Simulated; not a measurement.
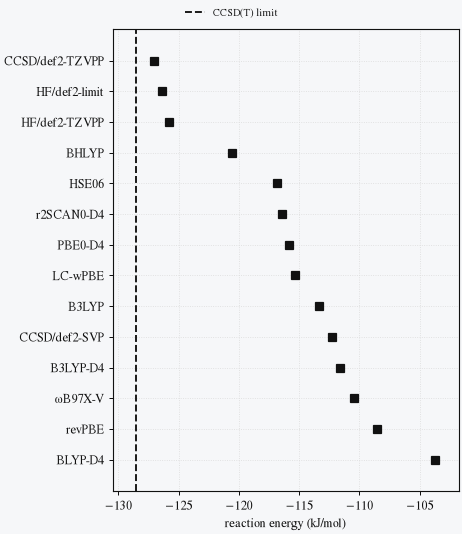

Electronic reaction energy of C₄H₃FS (Fc1cccs1) + H₂ ([H][H]) → C₄H₄S (c1ccsc1) + HF (F) (SMILES in brackets) at several levels (functionals in def2-TZVPP unless a basis is named), isolated molecules at PBE0-D4 triple-zeta geometries, minima by their frequencies, no zero-point or thermal terms. The line is frozen-core CCSD(T) at the basis limit (MP2 extrapolated from triple and quadruple zeta, plus CCSD(T) less MP2 in a smaller set). No dispersion term is added to BHLYP, HSE06, LC-wPBE, B3LYP and revPBE. The distance of CCSD/def2-TZVPP and CCSD/def2-SVP to the limit includes basis error. The limit lies 4.3 kJ/mol from CCSD(T)/def2-TZVPP, so the line itself is uncertain by a part of that.

Q: Which level comes closest to the line (CCSD(T) limit), and which misses most?

A: Closest CCSD/def2-TZVPP (−127.0 kJ/mol), against −128.5 kJ/mol; farthest BLYP-D4 (−103.7 kJ/mol).

Q: What range do the values span, the line included?

A: From −128.5 kJ/mol (CCSD(T) limit) to −103.7 kJ/mol (BLYP-D4).
